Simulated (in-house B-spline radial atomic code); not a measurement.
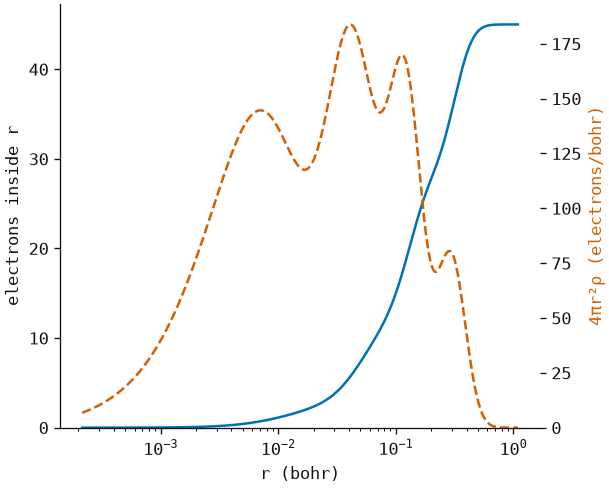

System: the neptunium ion Np⁴⁸⁺, configuration [Kr] 4d9 (high spin). The calculation used an in-house B-spline radial code at this level: scalar-relativistic (spin-free one-electron X2C) PW91, spin-polarised, spherical fractional occupations, Fermi nucleus, basis-set limit. Radial functions and radii carry no picture-change correction.

The plot shows the number of electrons inside radius r (solid) and the radial density 4πr²ρ (dashed).

Question: Read the plot.

Answer: The count levels off at 45 electrons. Half of them lie within 0.147 bohr, 90 % within 0.374 bohr and 99 % within 0.531 bohr. The radial density has minima at 0.017, 0.073 and 0.22 bohr, where the count stands at 2.0, 11.0 and 29.1; these part the shells that the density resolves.

Cost: the calculation behind this took 0.33 s on one thread (processor not recorded).
